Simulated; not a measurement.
Molecular dynamics, with input and output: WH5Cl (part 1 of 5)

System: WH5Cl.
Method: RKS r2SCAN-D4/def2-SVP.

It belongs to a series of runs on one base structure; here: dynamics from the highest image of the converged band.

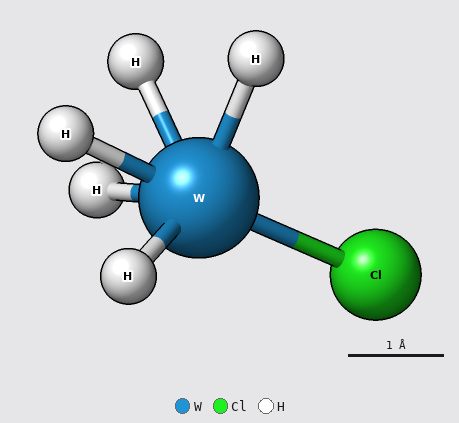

Figure 1. The input geometry (ball-and-stick view, seen at a tilt). Sticks mark near contacts. Bond lengths as drawn: Cl–W 2.31 Å and H–W 1.65 to 1.74 Å.

### Summary

```tsv
quantity	value
outcome	finished
mean temperature over the second half	652 K
trajectory	200 steps, 100 fs
ensemble	nve
temperature in the input	300.0 K
time step	0.5 fs
potential energy (last step)	−14424.5084 eV
mean-field energy (last step)	−14424.4756 eV
largest force (length of the vector) (last step)	1.380 eV/Å
hardware	1 thread of Intel Xeon (Granite Rapids), 32 GiB of memory available, shared host
wall time	8 min
peak memory	0.18 GiB
```

So short a trajectory is not equilibrated.

### The input
```yaml
crystal:
  periodic: [false, false, false]
  atoms:
    - { symbol: W, position_ang: [-0.00841, -0.054283, 0.472769] }
    - { symbol: Cl, position_ang: [0.566479, -0.483755, 2.665714] }
    - { symbol: H, position_ang: [1.176318, 0.153503, -0.65573] }
    - { symbol: H, position_ang: [0.744337, 1.429216, 0.260257] }
    - { symbol: H, position_ang: [-1.622176, 0.051114, -0.050743] }
    - { symbol: H, position_ang: [0.723551, -1.365504, -0.273483] }
    - { symbol: H, position_ang: [-0.358799, 0.269709, -1.197485] }
basis:
  gaussian: { orbitals: def2-SVP }
hamiltonian:
  xc: r2scan
  dispersion: d4
md:
  timestep: 0.5
  n_steps: 200
  ensemble: nve
  temperature: 300.0
  initial_velocities: maxwell_boltzmann
  seed: 7229
```

Run as:
```bash
dft run input.yaml --threads 1 --pin off --max-ram 2048MiB --backend cpu --events-out ev --progress --plain --runs-dir out
```

### Log
```
Engine: dft, x86_64-unknown-linux-gnu
Functional definition: r2SCAN
  parameter k0 = 0.174
  parameter k1 = 0.065
  parameter a1 = 4.9479
  exchange = r2scan_x(k0 = k0, k1 = k1, a1 = a1)
  correlation = r2scan_c
792 factors; their error is unknown
mean field evaluation 1: about -14422.5373 eV, gradient 2.4e1 eV
mean field evaluation 2: about -14421.4448 eV, gradient 3.2e1 eV
mean field evaluation 4: about -14424.2673 eV, gradient 2.8e0 eV
mean field evaluation 8: about -14424.2896 eV, gradient 2.9e-1 eV
mean field evaluation 16: about -14424.2423 eV, gradient 6.2e-5 eV
mean field -14424.24228488 eV, -530.0811268668 hartree, gradient 5.8e-6 eV, S^2 0.000000; 0 other end points of the search recorded, 0 dependent functions left out
the calculation of the forces begins
reference -14424.24230194 eV, -530.0811274939 hartree; 18, 18 occupied and 57, 57 virtual orbitals, 792 factors
md step     0: t =     0.00 fs  T =   300.0 K  F+E_penalty+E_count = -14424.27512435 eV  E_kin = 0.193890 eV  conserved = -14424.08123436 eV  (30 SCF iters)
these checks for a lower state are left out or cut short: starts, cluster_reference, orbital_swaps, neighbouring_geometries, increment
792 factors; their error is unknown
mean field -14424.23876038 eV, -530.0809973438 hartree, gradient 1.0e-5 eV, S^2 0.000000; 0 other end points of the search recorded, 0 dependent functions left out
the calculation of the forces begins
reference -14424.23877746 eV, -530.0809979713 hartree; 18, 18 occupied and 57, 57 virtual orbitals, 792 factors
md step     1: t =     0.50 fs  T =   294.6 K  F+E_penalty+E_count = -14424.27160550 eV  E_kin = 0.190401 eV  conserved = -14424.08120496 eV  (32 SCF iters, 5 dispersion substeps)
[... from here on the SCF iterations and repeated set-up lines of each step are left out, up to the last step ...]
md step     2: t =     1.00 fs  T =   280.0 K  F+E_penalty+E_count = -14424.26209045 eV  E_kin = 0.180962 eV  conserved = -14424.08112819 eV  (32 SCF iters, 5 dispersion substeps)
md step     3: t =     1.50 fs  T =   258.0 K  F+E_penalty+E_count = -14424.24778394 eV  E_kin = 0.166769 eV  conserved = -14424.08101486 eV  (33 SCF iters, 5 dispersion substeps)
md step     4: t =     2.00 fs  T =   231.5 K  F+E_penalty+E_count = -14424.23046934 eV  E_kin = 0.149588 eV  conserved = -14424.08088113 eV  (32 SCF iters, 5 dispersion substeps)
md step     5: t =     2.50 fs  T =   203.5 K  F+E_penalty+E_count = -14424.21225049 eV  E_kin = 0.131504 eV  conserved = -14424.08074686 eV  (31 SCF iters, 5 dispersion substeps)
md step     6: t =     3.00 fs  T =   177.3 K  F+E_penalty+E_count = -14424.19523861 eV  E_kin = 0.114606 eV  conserved = -14424.08063227 eV  (32 SCF iters, 5 dispersion substeps)
md step     7: t =     3.50 fs  T =   155.8 K  F+E_penalty+E_count = -14424.18123366 eV  E_kin = 0.100679 eV  conserved = -14424.08055445 eV  (32 SCF iters, 5 dispersion substeps)
md step     8: t =     4.00 fs  T =   140.7 K  F+E_penalty+E_count = -14424.17145572 eV  E_kin = 0.090932 eV  conserved = -14424.08052395 eV  (32 SCF iters, 5 dispersion substeps)
md step     9: t =     4.50 fs  T =   132.8 K  F+E_penalty+E_count = -14424.16637907 eV  E_kin = 0.085836 eV  conserved = -14424.08054273 eV  (31 SCF iters, 5 dispersion substeps)
md step    10: t =     5.00 fs  T =   131.7 K  F+E_penalty+E_count = -14424.16570030 eV  E_kin = 0.085096 eV  conserved = -14424.08060401 eV  (32 SCF iters, 5 dispersion substeps)
md step    11: t =     5.50 fs  T =   135.8 K  F+E_penalty+E_count = -14424.16844251 eV  E_kin = 0.087748 eV  conserved = -14424.08069433 eV  (33 SCF iters, 5 dispersion substeps)
md step    12: t =     6.00 fs  T =   142.9 K  F+E_penalty+E_count = -14424.17316596 eV  E_kin = 0.092369 eV  conserved = -14424.08079660 eV  (33 SCF iters, 5 dispersion substeps)
md step    13: t =     6.50 fs  T =   150.6 K  F+E_penalty+E_count = -14424.17823649 eV  E_kin = 0.097343 eV  conserved = -14424.08089372 eV  (32 SCF iters, 5 dispersion substeps)
md step    14: t =     7.00 fs  T =   156.5 K  F+E_penalty+E_count = -14424.18209810 eV  E_kin = 0.101127 eV  conserved = -14424.08097103 eV  (32 SCF iters, 5 dispersion substeps)
md step    15: t =     7.50 fs  T =   158.6 K  F+E_penalty+E_count = -14424.18350784 eV  E_kin = 0.102490 eV  conserved = -14424.08101790 eV  (32 SCF iters, 5 dispersion substeps)
md step    16: t =     8.00 fs  T =   155.8 K  F+E_penalty+E_count = -14424.18170822 eV  E_kin = 0.100680 eV  conserved = -14424.08102857 eV  (33 SCF iters, 5 dispersion substeps)
md step    17: t =     8.50 fs  T =   147.8 K  F+E_penalty+E_count = -14424.17652635 eV  E_kin = 0.095525 eV  conserved = -14424.08100108 eV  (32 SCF iters, 5 dispersion substeps)
md step    18: t =     9.00 fs  T =   135.3 K  F+E_penalty+E_count = -14424.16840259 eV  E_kin = 0.087464 eV  conserved = -14424.08093811 eV  (30 SCF iters, 5 dispersion substeps)
md step    19: t =     9.50 fs  T =   119.9 K  F+E_penalty+E_count = -14424.15834704 eV  E_kin = 0.077500 eV  conserved = -14424.08084658 eV  (33 SCF iters, 5 dispersion substeps)
md step    20: t =    10.00 fs  T =   103.8 K  F+E_penalty+E_count = -14424.14782531 eV  E_kin = 0.067088 eV  conserved = -14424.08073781 eV  (33 SCF iters, 5 dispersion substeps)
md step    21: t =    10.50 fs  T =    89.7 K  F+E_penalty+E_count = -14424.13857423 eV  E_kin = 0.057947 eV  conserved = -14424.08062701 eV  (32 SCF iters, 5 dispersion substeps)
md step    22: t =    11.00 fs  T =    80.2 K  F+E_penalty+E_count = -14424.13235757 eV  E_kin = 0.051826 eV  conserved = -14424.08053158 eV  (33 SCF iters, 5 dispersion substeps)
md step    23: t =    11.50 fs  T =    77.7 K  F+E_penalty+E_count = -14424.13068932 eV  E_kin = 0.050221 eV  conserved = -14424.08046837 eV  (32 SCF iters, 5 dispersion substeps)
md step    24: t =    12.00 fs  T =    83.7 K  F+E_penalty+E_count = -14424.13456968 eV  E_kin = 0.054120 eV  conserved = -14424.08044992 eV  (34 SCF iters, 5 dispersion substeps)
md step    25: t =    12.50 fs  T =    98.7 K  F+E_penalty+E_count = -14424.14429010 eV  E_kin = 0.063809 eV  conserved = -14424.08048125 eV  (34 SCF iters, 5 dispersion substeps)
md step    26: t =    13.00 fs  T =   121.9 K  F+E_penalty+E_count = -14424.15935635 eV  E_kin = 0.078798 eV  conserved = -14424.08055836 eV  (32 SCF iters, 5 dispersion substeps)
md step    27: t =    13.50 fs  T =   151.5 K  F+E_penalty+E_count = -14424.17855306 eV  E_kin = 0.097884 eV  conserved = -14424.08066884 eV  (33 SCF iters, 5 dispersion substeps)
md step    28: t =    14.00 fs  T =   184.7 K  F+E_penalty+E_count = -14424.20013846 eV  E_kin = 0.119344 eV  conserved = -14424.08079472 eV  (33 SCF iters, 5 dispersion substeps)
md step    29: t =    14.50 fs  T =   218.5 K  F+E_penalty+E_count = -14424.22212664 eV  E_kin = 0.141210 eV  conserved = -14424.08091639 eV  (33 SCF iters, 5 dispersion substeps)
md step    30: t =    15.00 fs  T =   250.0 K  F+E_penalty+E_count = -14424.24259838 eV  E_kin = 0.161582 eV  conserved = -14424.08101596 eV  (33 SCF iters, 5 dispersion substeps)
md step    31: t =    15.50 fs  T =   276.8 K  F+E_penalty+E_count = -14424.25998533 eV  E_kin = 0.178905 eV  conserved = -14424.08107994 eV  (33 SCF iters, 5 dispersion substeps)
md step    32: t =    16.00 fs  T =   297.4 K  F+E_penalty+E_count = -14424.27328620 eV  E_kin = 0.192186 eV  conserved = -14424.08110056 eV  (33 SCF iters, 5 dispersion substeps)
md step    33: t =    16.50 fs  T =   311.2 K  F+E_penalty+E_count = -14424.28219169 eV  E_kin = 0.201116 eV  conserved = -14424.08107617 eV  (33 SCF iters, 5 dispersion substeps)
md step    34: t =    17.00 fs  T =   318.9 K  F+E_penalty+E_count = -14424.28711038 eV  E_kin = 0.206099 eV  conserved = -14424.08101164 eV  (32 SCF iters, 7 dispersion substeps)
md step    35: t =    17.50 fs  T =   322.1 K  F+E_penalty+E_count = -14424.28909396 eV  E_kin = 0.208177 eV  conserved = -14424.08091686 eV  (33 SCF iters, 7 dispersion substeps)
md step    36: t =    18.00 fs  T =   323.2 K  F+E_penalty+E_count = -14424.28967433 eV  E_kin = 0.208868 eV  conserved = -14424.08080664 eV  (32 SCF iters, 7 dispersion substeps)
md step    37: t =    18.50 fs  T =   324.8 K  F+E_penalty+E_count = -14424.29062701 eV  E_kin = 0.209928 eV  conserved = -14424.08069852 eV  (29 SCF iters, 7 dispersion substeps)
md step    38: t =    19.00 fs  T =   329.7 K  F+E_penalty+E_count = -14424.29369273 eV  E_kin = 0.213083 eV  conserved = -14424.08060989 eV  (32 SCF iters, 7 dispersion substeps)
md step    39: t =    19.50 fs  T =   340.0 K  F+E_penalty+E_count = -14424.30030006 eV  E_kin = 0.219745 eV  conserved = -14424.08055528 eV  (32 SCF iters, 7 dispersion substeps)
md step    40: t =    20.00 fs  T =   357.1 K  F+E_penalty+E_count = -14424.31133702 eV  E_kin = 0.230794 eV  conserved = -14424.08054314 eV  (32 SCF iters, 7 dispersion substeps)
md step    41: t =    20.50 fs  T =   381.3 K  F+E_penalty+E_count = -14424.32701743 eV  E_kin = 0.246443 eV  conserved = -14424.08057428 eV  (33 SCF iters, 7 dispersion substeps)
md step    42: t =    21.00 fs  T =   411.9 K  F+E_penalty+E_count = -14424.34686725 eV  E_kin = 0.266225 eV  conserved = -14424.08064197 eV  (32 SCF iters, 7 dispersion substeps)
md step    43: t =    21.50 fs  T =   447.3 K  F+E_penalty+E_count = -14424.36982987 eV  E_kin = 0.289096 eV  conserved = -14424.08073356 eV  (32 SCF iters, 7 dispersion substeps)
md step    44: t =    22.00 fs  T =   485.3 K  F+E_penalty+E_count = -14424.39446512 eV  E_kin = 0.313632 eV  conserved = -14424.08083331 eV  (32 SCF iters, 7 dispersion substeps)
md step    45: t =    22.50 fs  T =   523.4 K  F+E_penalty+E_count = -14424.41919716 eV  E_kin = 0.338271 eV  conserved = -14424.08092588 eV  (33 SCF iters, 7 dispersion substeps)
md step    46: t =    23.00 fs  T =   559.4 K  F+E_penalty+E_count = -14424.44256068 eV  E_kin = 0.361562 eV  conserved = -14424.08099845 eV  (32 SCF iters, 7 dispersion substeps)
md step    47: t =    23.50 fs  T =   591.6 K  F+E_penalty+E_count = -14424.46340882 eV  E_kin = 0.382367 eV  conserved = -14424.08104217 eV  (32 SCF iters, 7 dispersion substeps)
md step    48: t =    24.00 fs  T =   618.9 K  F+E_penalty+E_count = -14424.48105831 eV  E_kin = 0.400005 eV  conserved = -14424.08105320 eV  (32 SCF iters, 7 dispersion substeps)
md step    49: t =    24.50 fs  T =   641.1 K  F+E_penalty+E_count = -14424.49535889 eV  E_kin = 0.414327 eV  conserved = -14424.08103160 eV  (33 SCF iters, 7 dispersion substeps)
md step    50: t =    25.00 fs  T =   658.7 K  F+E_penalty+E_count = -14424.50669573 eV  E_kin = 0.425714 eV  conserved = -14424.08098134 eV  (33 SCF iters, 7 dispersion substeps)
md step    51: t =    25.50 fs  T =   673.1 K  F+E_penalty+E_count = -14424.51592738 eV  E_kin = 0.435017 eV  conserved = -14424.08090991 eV  (33 SCF iters, 7 dispersion substeps)
md step    52: t =    26.00 fs  T =   686.1 K  F+E_penalty+E_count = -14424.52426382 eV  E_kin = 0.443436 eV  conserved = -14424.08082826 eV  (33 SCF iters, 7 dispersion substeps)
md step    53: t =    26.50 fs  T =   699.9 K  F+E_penalty+E_count = -14424.53308771 eV  E_kin = 0.452337 eV  conserved = -14424.08075090 eV  (32 SCF iters, 7 dispersion substeps)
md step    54: t =    27.00 fs  T =   716.4 K  F+E_penalty+E_count = -14424.54372536 eV  E_kin = 0.463032 eV  conserved = -14424.08069289 eV  (31 SCF iters, 7 dispersion substeps)
md step    55: t =    27.50 fs  T =   737.3 K  F+E_penalty+E_count = -14424.55720560 eV  E_kin = 0.476538 eV  conserved = -14424.08066761 eV  (30 SCF iters, 7 dispersion substeps)
md step    56: t =    28.00 fs  T =   763.4 K  F+E_penalty+E_count = -14424.57404927 eV  E_kin = 0.493366 eV  conserved = -14424.08068304 eV  (32 SCF iters, 7 dispersion substeps)
md step    57: t =    28.50 fs  T =   794.4 K  F+E_penalty+E_count = -14424.59413534 eV  E_kin = 0.513394 eV  conserved = -14424.08074154 eV  (32 SCF iters, 7 dispersion substeps)
md step    58: t =    29.00 fs  T =   829.1 K  F+E_penalty+E_count = -14424.61666576 eV  E_kin = 0.535829 eV  conserved = -14424.08083709 eV  (32 SCF iters, 7 dispersion substeps)
md step    59: t =    29.50 fs  T =   865.4 K  F+E_penalty+E_count = -14424.64025488 eV  E_kin = 0.559298 eV  conserved = -14424.08095656 eV  (31 SCF iters, 9 dispersion substeps)
md step    60: t =    30.00 fs  T =   900.6 K  F+E_penalty+E_count = -14424.66313005 eV  E_kin = 0.582047 eV  conserved = -14424.08108300 eV  (32 SCF iters, 9 dispersion substeps)
md step    61: t =    30.50 fs  T =   931.8 K  F+E_penalty+E_count = -14424.68339463 eV  E_kin = 0.602196 eV  conserved = -14424.08119846 eV  (32 SCF iters, 9 dispersion substeps)
md step    62: t =    31.00 fs  T =   956.2 K  F+E_penalty+E_count = -14424.69930213 eV  E_kin = 0.618013 eV  conserved = -14424.08128874 eV  (31 SCF iters, 9 dispersion substeps)
md step    63: t =    31.50 fs  T =   971.9 K  F+E_penalty+E_count = -14424.70948661 eV  E_kin = 0.628143 eV  conserved = -14424.08134363 eV  (33 SCF iters, 9 dispersion substeps)
md step    64: t =    32.00 fs  T =   977.5 K  F+E_penalty+E_count = -14424.71312273 eV  E_kin = 0.631764 eV  conserved = -14424.08135895 eV  (33 SCF iters, 9 dispersion substeps)
md step    65: t =    32.50 fs  T =   972.7 K  F+E_penalty+E_count = -14424.70999872 eV  E_kin = 0.628664 eV  conserved = -14424.08133509 eV  (33 SCF iters, 9 dispersion substeps)
md step    66: t =    33.00 fs  T =   958.1 K  F+E_penalty+E_count = -14424.70051148 eV  E_kin = 0.619234 eV  conserved = -14424.08127731 eV  (32 SCF iters, 9 dispersion substeps)
md step    67: t =    33.50 fs  T =   935.2 K  F+E_penalty+E_count = -14424.68558649 eV  E_kin = 0.604392 eV  conserved = -14424.08119449 eV  (32 SCF iters, 9 dispersion substeps)
md step    68: t =    34.00 fs  T =   905.8 K  F+E_penalty+E_count = -14424.66653960 eV  E_kin = 0.585442 eV  conserved = -14424.08109777 eV  (32 SCF iters, 9 dispersion substeps)
md step    69: t =    34.50 fs  T =   872.5 K  F+E_penalty+E_count = -14424.64490525 eV  E_kin = 0.563906 eV  conserved = -14424.08099890 eV  (33 SCF iters, 9 dispersion substeps)
md step    70: t =    35.00 fs  T =   837.6 K  F+E_penalty+E_count = -14424.62225112 eV  E_kin = 0.541342 eV  conserved = -14424.08090924 eV  (32 SCF iters, 9 dispersion substeps)
md step    71: t =    35.50 fs  T =   803.3 K  F+E_penalty+E_count = -14424.60000016 eV  E_kin = 0.519162 eV  conserved = -14424.08083783 eV  (32 SCF iters, 9 dispersion substeps)
md step    72: t =    36.00 fs  T =   771.3 K  F+E_penalty+E_count = -14424.57928530 eV  E_kin = 0.498494 eV  conserved = -14424.08079091 eV  (32 SCF iters, 9 dispersion substeps)
md step    73: t =    36.50 fs  T =   742.8 K  F+E_penalty+E_count = -14424.56085096 eV  E_kin = 0.480080 eV  conserved = -14424.08077087 eV  (32 SCF iters, 9 dispersion substeps)
md step    74: t =    37.00 fs  T =   718.3 K  F+E_penalty+E_count = -14424.54501376 eV  E_kin = 0.464237 eV  conserved = -14424.08077632 eV  (31 SCF iters, 9 dispersion substeps)
md step    75: t =    37.50 fs  T =   697.6 K  F+E_penalty+E_count = -14424.53168597 eV  E_kin = 0.450884 eV  conserved = -14424.08080186 eV  (31 SCF iters, 9 dispersion substeps)
md step    76: t =    38.00 fs  T =   680.2 K  F+E_penalty+E_count = -14424.52045986 eV  E_kin = 0.439620 eV  conserved = -14424.08083942 eV  (31 SCF iters, 9 dispersion substeps)
md step    77: t =    38.50 fs  T =   665.1 K  F+E_penalty+E_count = -14424.51073751 eV  E_kin = 0.429859 eV  conserved = -14424.08087892 eV  (33 SCF iters, 9 dispersion substeps)
md step    78: t =    39.00 fs  T =   651.4 K  F+E_penalty+E_count = -14424.50188594 eV  E_kin = 0.420975 eV  conserved = -14424.08091102 eV  (32 SCF iters, 9 dispersion substeps)
md step    79: t =    39.50 fs  T =   638.2 K  F+E_penalty+E_count = -14424.49338675 eV  E_kin = 0.412459 eV  conserved = -14424.08092814 eV  (33 SCF iters, 9 dispersion substeps)
md step    80: t =    40.00 fs  T =   625.1 K  F+E_penalty+E_count = -14424.48495701 eV  E_kin = 0.404032 eV  conserved = -14424.08092548 eV  (33 SCF iters, 9 dispersion substeps)
md step    81: t =    40.50 fs  T =   612.3 K  F+E_penalty+E_count = -14424.47662403 eV  E_kin = 0.395722 eV  conserved = -14424.08090218 eV  (32 SCF iters, 9 dispersion substeps)
md step    82: t =    41.00 fs  T =   600.2 K  F+E_penalty+E_count = -14424.46874187 eV  E_kin = 0.387881 eV  conserved = -14424.08086085 eV  (32 SCF iters, 9 dispersion substeps)
md step    83: t =    41.50 fs  T =   589.7 K  F+E_penalty+E_count = -14424.46195061 eV  E_kin = 0.381144 eV  conserved = -14424.08080708 eV  (32 SCF iters, 9 dispersion substeps)
md step    84: t =    42.00 fs  T =   582.3 K  F+E_penalty+E_count = -14424.45708668 eV  E_kin = 0.376338 eV  conserved = -14424.08074886 eV  (31 SCF iters, 9 dispersion substeps)
md step    85: t =    42.50 fs  T =   579.2 K  F+E_penalty+E_count = -14424.45505629 eV  E_kin = 0.374360 eV  conserved = -14424.08069585 eV  (32 SCF iters, 9 dispersion substeps)
md step    86: t =    43.00 fs  T =   581.8 K  F+E_penalty+E_count = -14424.45668722 eV  E_kin = 0.376030 eV  conserved = -14424.08065742 eV  (31 SCF iters, 9 dispersion substeps)
md step    87: t =    43.50 fs  T =   591.0 K  F+E_penalty+E_count = -14424.46258112 eV  E_kin = 0.381939 eV  conserved = -14424.08064165 eV  (31 SCF iters, 9 dispersion substeps)
md step    88: t =    44.00 fs  T =   607.0 K  F+E_penalty+E_count = -14424.47298684 eV  E_kin = 0.392333 eV  conserved = -14424.08065391 eV  (31 SCF iters, 9 dispersion substeps)
md step    89: t =    44.50 fs  T =   629.8 K  F+E_penalty+E_count = -14424.48771686 eV  E_kin = 0.407021 eV  conserved = -14424.08069577 eV  (32 SCF iters, 9 dispersion substeps)
md step    90: t =    45.00 fs  T =   658.1 K  F+E_penalty+E_count = -14424.50612376 eV  E_kin = 0.425359 eV  conserved = -14424.08076437 eV  (31 SCF iters, 9 dispersion substeps)
md step    91: t =    45.50 fs  T =   690.5 K  F+E_penalty+E_count = -14424.52714493 eV  E_kin = 0.446292 eV  conserved = -14424.08085270 eV  (31 SCF iters, 9 dispersion substeps)
md step    92: t =    46.00 fs  T =   724.8 K  F+E_penalty+E_count = -14424.54941042 eV  E_kin = 0.468460 eV  conserved = -14424.08095084 eV  (30 SCF iters, 9 dispersion substeps)
md step    93: t =    46.50 fs  T =   758.7 K  F+E_penalty+E_count = -14424.57139593 eV  E_kin = 0.490348 eV  conserved = -14424.08104754 eV  (31 SCF iters, 9 dispersion substeps)
md step    94: t =    47.00 fs  T =   789.8 K  F+E_penalty+E_count = -14424.59159687 eV  E_kin = 0.510465 eV  conserved = -14424.08113181 eV  (29 SCF iters, 9 dispersion substeps)
md step    95: t =    47.50 fs  T =   816.2 K  F+E_penalty+E_count = -14424.60869752 eV  E_kin = 0.527503 eV  conserved = -14424.08119485 eV  (32 SCF iters, 9 dispersion substeps)
md step    96: t =    48.00 fs  T =   836.3 K  F+E_penalty+E_count = -14424.62170769 eV  E_kin = 0.540477 eV  conserved = -14424.08123107 eV  (31 SCF iters, 9 dispersion substeps)
md step    97: t =    48.50 fs  T =   849.2 K  F+E_penalty+E_count = -14424.63005166 eV  E_kin = 0.548813 eV  conserved = -14424.08123818 eV  (31 SCF iters, 9 dispersion substeps)
md step    98: t =    49.00 fs  T =   854.7 K  F+E_penalty+E_count = -14424.63360442 eV  E_kin = 0.552387 eV  conserved = -14424.08121733 eV  (31 SCF iters, 9 dispersion substeps)
md step    99: t =    49.50 fs  T =   853.3 K  F+E_penalty+E_count = -14424.63267530 eV  E_kin = 0.551503 eV  conserved = -14424.08117235 eV  (32 SCF iters, 9 dispersion substeps)
md step   100: t =    50.00 fs  T =   846.1 K  F+E_penalty+E_count = -14424.62794619 eV  E_kin = 0.546837 eV  conserved = -14424.08110958 eV  (31 SCF iters, 9 dispersion substeps)
md step   101: t =    50.50 fs  T =   834.5 K  F+E_penalty+E_count = -14424.62037212 eV  E_kin = 0.539335 eV  conserved = -14424.08103710 eV  (31 SCF iters, 9 dispersion substeps)
```
